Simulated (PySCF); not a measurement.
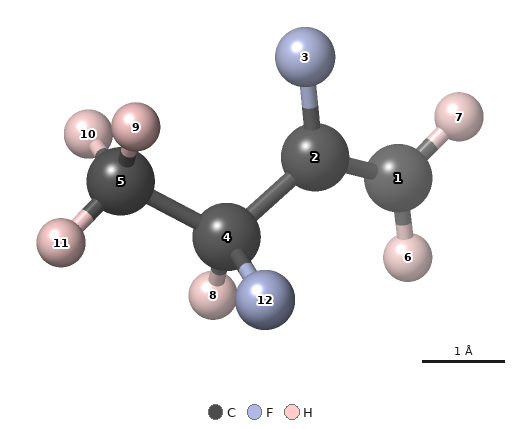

**Figure 1.** The starting structure (ball-and-stick view, seen at a tilt; atoms are numbered from 1 in the order of the input). Bond lengths as drawn: C–C 1.32 to 1.52 Å, C–F 1.35 to 1.39 Å and C–H 1.07 to 1.10 Å.

**C$_{4}$H$_{6}$F$_{2}$: geometry relaxation**

System: C$_{4}$H$_{6}$F$_{2}$.
Method: PBE0-D3(BJ)/def2-SVP geometry optimisation, gas phase (PySCF 2.14.0).

### Input file
```
{"job": {"xc": "PBE0", "basis": "def2-SVP", "d3": "d3bj", "grid": 1, "kind": "geom"}, "charge": 0, "multiplicity": 1}
C     -1.844453    -0.083681     1.081368
C     -0.729101     0.366043     0.538909
F     -0.264239     1.587065     0.879079
C      0.115155    -0.356211    -0.482190
C      1.567039     0.090777    -0.482564
H     -2.232327    -1.050024     0.821617
H     -2.398202     0.510270     1.786104
H      0.026546    -1.438516    -0.321220
H      1.627425     1.157035    -0.687885
H      2.012390    -0.111500     0.487730
H      2.115439    -0.448088    -1.250767
F     -0.428753    -0.131170    -1.742050
```

The first line tells a small driver script what to run in PySCF; the rest is the geometry in Å.

Command:
```bash
OMP_NUM_THREADS=1 python <driver script> task.json out
```

### Output
```
step   0  E = -355.05043666  max force = 0.014410
step   1  E = -355.05255676  max force = 0.003822
step   2  E = -355.05328678  max force = 0.003455
step   3  E = -355.05344523  max force = 0.002338
step   4  E = -355.05349218  max force = 0.000342
step   5  E = -355.05349316  max force = 0.000900
step   6  E = -355.05350919  max force = 0.000370
step   7  E = -355.05352534  max force = 0.000362
step   8  E = -355.05353845  max force = 0.000915
step   9  E = -355.05354773  max force = 0.001229
step  10  E = -355.05358073  max force = 0.000644
step  11  E = -355.05359314  max force = 0.000201
optimisation converged
```

### Trajectory as extended XYZ (Å, eV, eV/Å), 12 frames, from step=0 to step=11
```
12
Properties=species:S:1:pos:R:3:forces:R:3 step=0 energy=-9661.41449
C    -1.8444   -0.0837    1.0814   -0.0070   0.0037   0.0808
C    -0.7291    0.3660    0.5389    0.6625   0.4071  -0.0938
F    -0.2642    1.5871    0.8791   -0.1347  -0.4239  -0.2126
C     0.1152   -0.3562   -0.4822    0.0390   0.4202  -0.2859
C     1.5670    0.0908   -0.4826   -0.7410  -0.2797  -0.0169
H    -2.2323   -1.0500    0.8216   -0.1437  -0.6090  -0.2027
H    -2.3982    0.5103    1.7861   -0.2867   0.3953   0.3771
H     0.0266   -1.4385   -0.3212    0.0324  -0.1244   0.2224
H     1.6274    1.1570   -0.6879    0.0040   0.3633  -0.0255
H     2.0124   -0.1115    0.4877    0.2652  -0.0482   0.3834
H     2.1154   -0.4481   -1.2508    0.2006  -0.2243  -0.2652
F    -0.4288   -0.1312   -1.7421    0.1094   0.1200   0.0386
12
Properties=species:S:1:pos:R:3:forces:R:3 step=1 energy=-9661.47218
C    -1.8239   -0.1079    1.0961   -0.0144  -0.0717   0.0761
C    -0.7536    0.3927    0.4892   -0.0714   0.0001  -0.1965
F    -0.3808    1.6548    0.7192    0.0563   0.0482   0.0017
C     0.1033   -0.3156   -0.5235   -0.0046  -0.0404   0.1082
C     1.5628    0.0549   -0.4288    0.0624   0.0336  -0.0362
H    -2.1448   -1.1297    0.8886    0.0421   0.0163   0.0268
H    -2.4021    0.4995    1.7956    0.0004  -0.0150  -0.0258
H    -0.0332   -1.4008   -0.3767   -0.0384   0.0203  -0.0200
H     1.6812    1.1343   -0.6004    0.0068  -0.0275   0.0054
H     1.9769   -0.1866    0.5615   -0.0433  -0.0241  -0.0082
H     2.1329   -0.4914   -1.1935   -0.0063   0.0164   0.0123
F    -0.3473   -0.0122   -1.7974    0.0102   0.0438   0.0562
12
Properties=species:S:1:pos:R:3:forces:R:3 step=2 energy=-9661.49204
C    -1.7731   -0.0975    1.1248    0.0047   0.0028   0.0021
C    -0.7862    0.4400    0.4143   -0.1777   0.0351  -0.1611
F    -0.5114    1.7445    0.5095    0.0604  -0.0459   0.0295
C     0.0829   -0.2764   -0.5744    0.0575   0.0277   0.0612
C     1.5560   -0.0200   -0.3617    0.0556   0.0636  -0.0418
H    -2.0144   -1.1554    1.0101    0.0330   0.0336   0.0358
H    -2.3670    0.5139    1.8081    0.0333  -0.0321  -0.0085
H    -0.1446   -1.3518   -0.5004   -0.0185  -0.0361  -0.0192
H     1.7540    1.0555   -0.4760    0.0254  -0.0188   0.0118
H     1.8828   -0.3313    0.6415   -0.0526  -0.0301  -0.0145
H     2.1406   -0.5691   -1.1134    0.0010   0.0162   0.0088
F    -0.2479    0.1398   -1.8528   -0.0221  -0.0160   0.0959
12
Properties=species:S:1:pos:R:3:forces:R:3 step=3 energy=-9661.49636
C    -1.7463   -0.0883    1.1417   -0.0272   0.0274  -0.0591
C    -0.8049    0.4592    0.3784    0.0249  -0.0448   0.1202
F    -0.5318    1.7634    0.4548   -0.0331   0.0432  -0.0088
C     0.0704   -0.2592   -0.5993   -0.0138  -0.0529  -0.0124
C     1.5448   -0.0456   -0.3489    0.0407   0.0243   0.0383
H    -1.9573   -1.1558    1.0609   -0.0049   0.0485   0.0097
H    -2.3302    0.5208    1.8356    0.0466  -0.0348  -0.0008
H    -0.1860   -1.3313   -0.5533    0.0133   0.0021  -0.0201
H     1.7769    1.0275   -0.4088    0.0039  -0.0178   0.0110
H     1.8317   -0.4144    0.6477   -0.0138   0.0020  -0.0396
H     2.1344   -0.5775   -1.1096   -0.0215   0.0108   0.0149
F    -0.2266    0.1948   -1.8700   -0.0151  -0.0081  -0.0532
12
Properties=species:S:1:pos:R:3:forces:R:3 step=4 energy=-9661.49763
C    -1.7390   -0.0885    1.1498    0.0019   0.0017  -0.0026
C    -0.8085    0.4559    0.3728    0.0041   0.0103  -0.0006
F    -0.5605    1.7674    0.4187    0.0068  -0.0049   0.0098
C     0.0700   -0.2663   -0.6010   -0.0132  -0.0111  -0.0176
C     1.5429   -0.0363   -0.3505   -0.0129  -0.0110   0.0020
H    -1.9405   -1.1577    1.0902    0.0012  -0.0100   0.0049
H    -2.3145    0.5226    1.8468   -0.0024   0.0063   0.0021
H    -0.1746   -1.3406   -0.5463    0.0074   0.0042   0.0055
H     1.7666    1.0383   -0.3967   -0.0022   0.0103   0.0032
H     1.8312   -0.4167    0.6400    0.0075  -0.0001   0.0000
H     2.1356   -0.5544   -1.1172   -0.0006  -0.0018  -0.0030
F    -0.2341    0.1694   -1.8772    0.0025   0.0060  -0.0039
12
Properties=species:S:1:pos:R:3:forces:R:3 step=5 energy=-9661.49766
C    -1.7193   -0.0813    1.1826    0.0147  -0.0119   0.0267
C    -0.7868    0.4612    0.4073    0.0071  -0.0090  -0.0463
F    -0.4982    1.7626    0.4911   -0.0058  -0.0062  -0.0050
C     0.0488   -0.2554   -0.6094    0.0045   0.0416   0.0229
C     1.5313   -0.0538   -0.3925   -0.0214  -0.0019  -0.0123
H    -1.9443   -1.1440    1.0989   -0.0196  -0.0121  -0.0128
H    -2.2666    0.5210    1.9087   -0.0032   0.0175   0.0120
H    -0.2114   -1.3262   -0.5704   -0.0060  -0.0036   0.0050
H     1.7719    1.0175   -0.4341   -0.0029   0.0043   0.0019
H     1.8341   -0.4462    0.5887    0.0130  -0.0081   0.0074
H     2.0989   -0.5756   -1.1750    0.0022  -0.0019  -0.0138
F    -0.2844    0.2134   -1.8668    0.0174  -0.0086   0.0141
12
Properties=species:S:1:pos:R:3:forces:R:3 step=6 energy=-9661.49810
C    -1.7055   -0.0701    1.2050    0.0072  -0.0054   0.0133
C    -0.7805    0.4656    0.4158    0.0073  -0.0077  -0.0190
F    -0.4829    1.7653    0.4934   -0.0049  -0.0024  -0.0033
C     0.0394   -0.2581   -0.6079    0.0045   0.0143  -0.0027
C     1.5254   -0.0618   -0.4133   -0.0059   0.0028   0.0129
H    -1.9409   -1.1311    1.1231   -0.0114  -0.0021  -0.0028
H    -2.2395    0.5373    1.9372    0.0011   0.0087   0.0019
H    -0.2247   -1.3278   -0.5605   -0.0042  -0.0001   0.0015
H     1.7678    1.0095   -0.4501   -0.0010  -0.0031  -0.0029
H     1.8439   -0.4629    0.5596    0.0084  -0.0024   0.0009
H     2.0787   -0.5788   -1.2094   -0.0053   0.0001  -0.0083
F    -0.3069    0.2059   -1.8634    0.0043  -0.0028   0.0085
12
Properties=species:S:1:pos:R:3:forces:R:3 step=7 energy=-9661.49854
C    -1.6693   -0.0297    1.2579   -0.0048   0.0061  -0.0075
C    -0.7612    0.4822    0.4336   -0.0007  -0.0051   0.0124
F    -0.4378    1.7768    0.4892    0.0039   0.0002   0.0040
C     0.0144   -0.2644   -0.6069   -0.0033  -0.0186  -0.0160
C     1.5087   -0.0958   -0.4590    0.0132   0.0075   0.0185
H    -1.9320   -1.0855    1.1879    0.0018   0.0069   0.0122
H    -2.1677    0.5942    2.0019    0.0055  -0.0007  -0.0095
H    -0.2698   -1.3283   -0.5438    0.0005   0.0029  -0.0019
H     1.7673    0.9718   -0.4924    0.0034  -0.0065  -0.0063
H     1.8550   -0.5139    0.4974   -0.0025   0.0024  -0.0031
H     2.0244   -0.6119   -1.2809   -0.0092   0.0010   0.0046
F    -0.3576    0.1976   -1.8553   -0.0077   0.0038  -0.0074
12
Properties=species:S:1:pos:R:3:forces:R:3 step=8 energy=-9661.49889
C    -1.6288    0.0371    1.3131   -0.0168   0.0148  -0.0287
C    -0.7327    0.5080    0.4516   -0.0009  -0.0008   0.0419
F    -0.3628    1.7910    0.4802    0.0035  -0.0018   0.0120
C    -0.0160   -0.2753   -0.6030   -0.0082  -0.0471  -0.0270
C     1.4867   -0.1507   -0.5082    0.0272   0.0142   0.0151
H    -1.9346   -1.0082    1.2607    0.0150   0.0143   0.0232
H    -2.0797    0.6867    2.0659    0.0091  -0.0081  -0.0190
H    -0.3311   -1.3290   -0.5168    0.0033   0.0061  -0.0036
H     1.7732    0.9096   -0.5491    0.0088  -0.0087  -0.0077
H     1.8588   -0.5820    0.4326   -0.0143   0.0066  -0.0055
H     1.9548   -0.6768   -1.3523   -0.0084  -0.0008   0.0164
F    -0.4132    0.1827   -1.8449   -0.0183   0.0113  -0.0170
12
Properties=species:S:1:pos:R:3:forces:R:3 step=9 energy=-9661.49914
C    -1.5834    0.1340    1.3662   -0.0254   0.0151  -0.0406
C    -0.6925    0.5431    0.4685    0.0027   0.0136   0.0632
F    -0.2529    1.8041    0.4683   -0.0118   0.0100   0.0188
C    -0.0519   -0.2880   -0.5976   -0.0107  -0.0597  -0.0248
C     1.4574   -0.2323   -0.5574    0.0296   0.0115  -0.0040
H    -1.9517   -0.8920    1.3396    0.0263   0.0118   0.0227
H    -1.9713    0.8198    2.1224    0.0097  -0.0164  -0.0222
H    -0.4137   -1.3239   -0.4851    0.0080   0.0041  -0.0054
H     1.7890    0.8135   -0.6205    0.0148  -0.0067  -0.0050
H     1.8469   -0.6725    0.3723   -0.0226   0.0078  -0.0055
H     1.8671   -0.7849   -1.4148    0.0013  -0.0049   0.0231
F    -0.4688    0.1721   -1.8323   -0.0219   0.0138  -0.0203
12
Properties=species:S:1:pos:R:3:forces:R:3 step=10 energy=-9661.50004
C    -1.6016    0.1155    1.3435   -0.0116   0.0099  -0.0202
C    -0.7051    0.5375    0.4577   -0.0069   0.0076   0.0331
F    -0.2869    1.8057    0.4628    0.0087   0.0015   0.0032
C    -0.0401   -0.2844   -0.6015   -0.0054  -0.0253  -0.0097
C     1.4683   -0.2181   -0.5347    0.0074   0.0034  -0.0040
H    -1.9501   -0.9170    1.3186    0.0135   0.0029   0.0097
H    -2.0083    0.7965    2.0935    0.0020  -0.0081  -0.0097
H    -0.3948   -1.3236   -0.4982    0.0046   0.0018  -0.0038
H     1.7965    0.8286   -0.5996    0.0060   0.0010  -0.0017
H     1.8400   -0.6490    0.4063   -0.0124   0.0064  -0.0029
H     1.8984   -0.7761   -1.3781    0.0026  -0.0047   0.0121
F    -0.4423    0.1773   -1.8407   -0.0085   0.0037  -0.0062
12
Properties=species:S:1:pos:R:3:forces:R:3 step=11 energy=-9661.50038
C    -1.6289    0.1202    1.3104   -0.0002   0.0058   0.0020
C    -0.7120    0.5385    0.4445    0.0019  -0.0103  -0.0082
F    -0.2936    1.8066    0.4528    0.0043  -0.0003  -0.0010
C    -0.0266   -0.2890   -0.5985   -0.0022   0.0000   0.0051
C     1.4804   -0.2166   -0.5070   -0.0018   0.0006  -0.0040
H    -1.9721   -0.9140    1.2858    0.0029   0.0017   0.0001
H    -2.0531    0.8042    2.0473   -0.0033  -0.0005   0.0007
H    -0.3780   -1.3290   -0.4929   -0.0004   0.0016   0.0003
H     1.8086    0.8287   -0.5910   -0.0015   0.0018   0.0010
H     1.8333   -0.6231    0.4518   -0.0027   0.0026  -0.0001
H     1.9289   -0.7950   -1.3265    0.0020  -0.0028   0.0026
F    -0.4127    0.1614   -1.8471    0.0011  -0.0003   0.0015
```

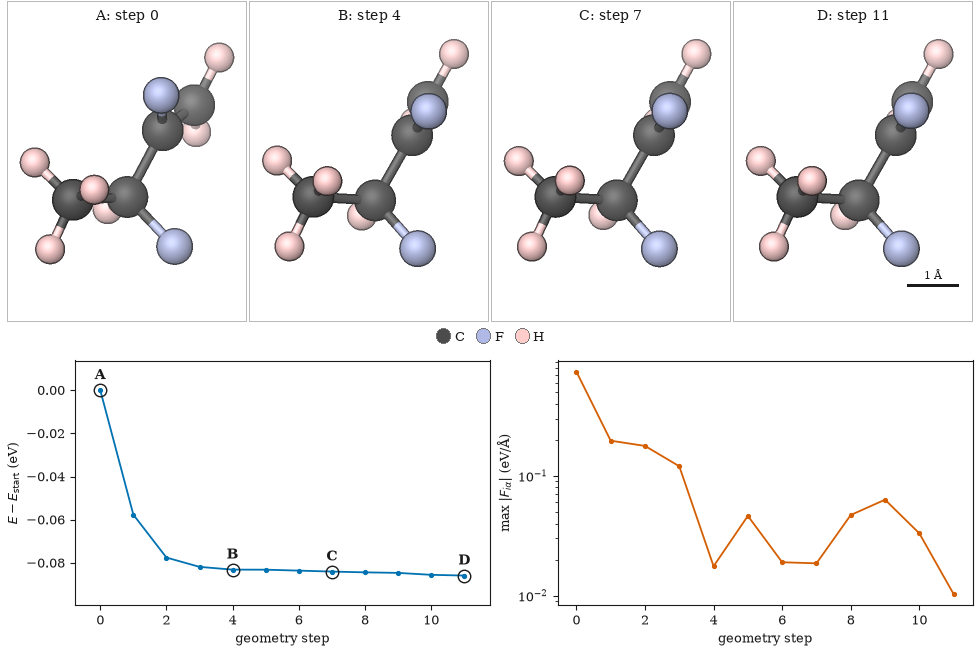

**Figure 2.** Frames of the relaxation (ball-and-stick view, seen at a tilt) above the curves, on which the letters mark them (steps are counted from 0).

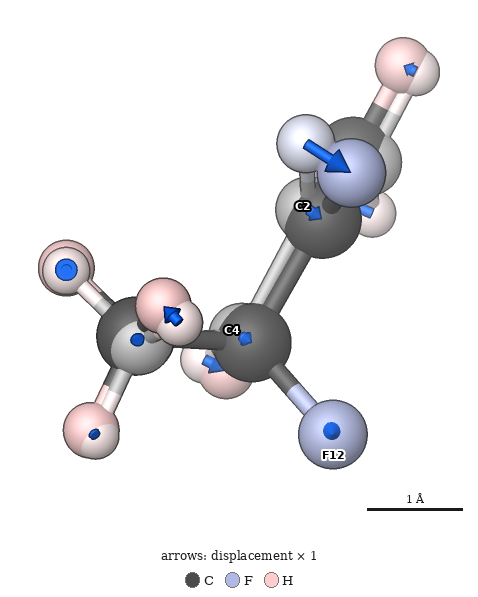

**Figure 3.** Start (faint) and end (solid) with the displacements as blue arrows, at true length (ball-and-stick view, seen at a tilt). The two geometries are laid on each other by the best rigid fit. F3 moves most after the best rigid fit: 0.58 Å. By element the largest moves are F 0.58 Å, H 0.48 Å, C 0.18 Å. Among the contacts that change: C1–H6 1.073 → 1.090 Å, C1–H7 1.075 → 1.091 Å, C2–F3 1.350 → 1.335 Å, C5–H10 1.087 → 1.100 Å. Among the angles that change: H8–C4–F12 105.1° → 107.7°. After 11 geometry steps the energy has fallen by 0.086 eV. The largest force component goes from 0.74 to 0.01 eV/Å. (Atoms are counted from 1 in the order of the input.)

### Results in brief

```csv
quantity,value
outcome,converged
total energy,−355.053593 hartree
dipole moment,2.25 D
point group,C1
hardware,"1 CPU thread, shared host"
wall time,49 s
peak memory,0.49 GiB
```

Hardware used: one thread of Arm Neoverse V2. The machine was shared with other jobs.
